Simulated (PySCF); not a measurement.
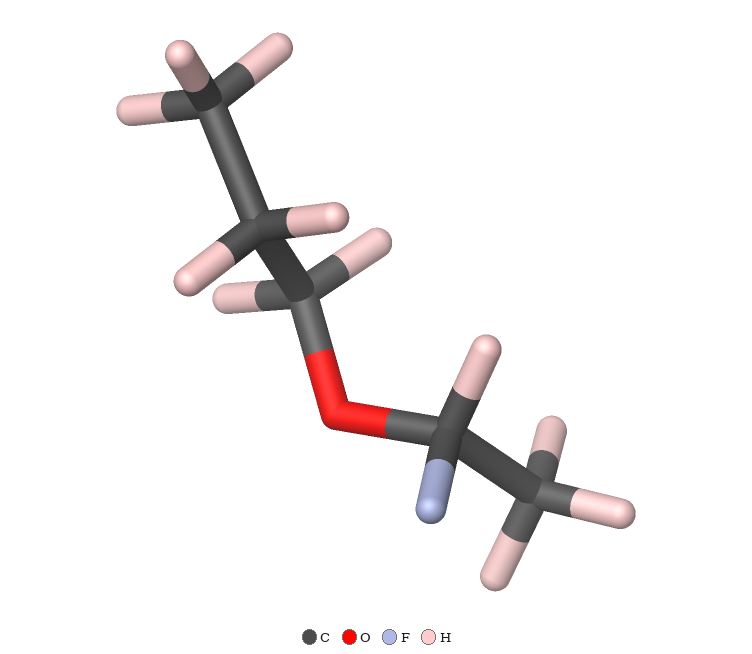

Geometry: an image of a reaction path computed with GFN2-xTB, not a minimum. Level of theory: PBE0/pcSseg-1, gas phase (PySCF 2.14.0).

Q: Estimate the dipole moment.

A: 2.69 D.

Q: What is the HOMO–LUMO gap?

A: 9.05 eV.

Q: Estimate the HOMO energy (Kohn–Sham orbital).

A: −7.75 eV.

The PBE0/pcSseg-1 NMR shielding run behind this (18 atoms in its input) took 16 s of wall time on one thread of Arm Neoverse V2, with a peak memory of 0.87 GiB. The host was shared with other jobs.
